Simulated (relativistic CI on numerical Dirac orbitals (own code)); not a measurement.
## Cr²⁺: relativistic CI calculation

System: Cr²⁺.
Method: Dirac-Coulomb-Breit CI, KLI orbitals optimised for each configuration, model QED (radiative potential, 1s self-energy scaled to tabulated hydrogen-like ionisation energies), valence Slater integrals scaled by 0.65, one configuration in a parametric crystal field (relativistic CI on numerical Dirac orbitals, in-house).

### Results in brief

- outcome: converged
- levels computed: 141
- hardware: 1 CPU thread, shared host

### Remarks

To bear in mind: the configuration is the one typed, which at low charge need not be the free ion's ground configuration.

### The input
```
atom Cr  Z=24  charge=2  electrons=22
nucleus A=52  rms_radius_fm=3.6452
hamiltonian dirac-coulomb  breit=on  qed=on  c_scale=1
orbitals kli  potential=per-configuration
slater_scale 0.65
correlation none
mixing on
configurations
  [Ar] 3d4
end
crystal_field D3d 10Dq=13800 Dsigma=110 Dtau=-380
```

The program writes its results to a structured record and prints no log; tables and figures of this report are taken from that record.

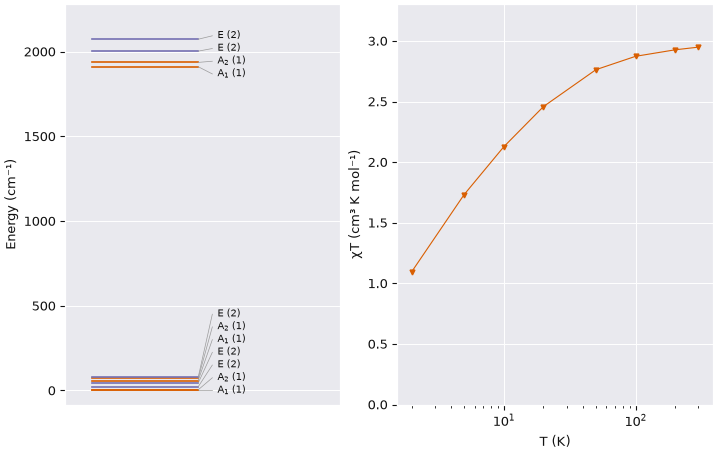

Fig. 1: Cr²⁺ (3d⁴) in a field of D3d symmetry with 10Dq = 13,800, Dσ = 110, Dτ = −380 cm⁻¹. Labels give the double-group representation and, in brackets, the degeneracy; the lowest 11 of 141 levels are drawn. One open-shell configuration in a parametric field without covalency; powder susceptibility by Van Vleck's formula. The ground level is A₁, a singlet, with total spin S = 1.98 (from expectation values). The next level lies at 3.9 cm⁻¹ (A₂). The field lowers the ground state by 7,210 cm⁻¹ against the free ion. χT is 1.10 cm³ K mol⁻¹ at 2 K, 2.76 at 50 K and 2.95 at 300 K, an effective moment of 4.86 μB at room temperature.
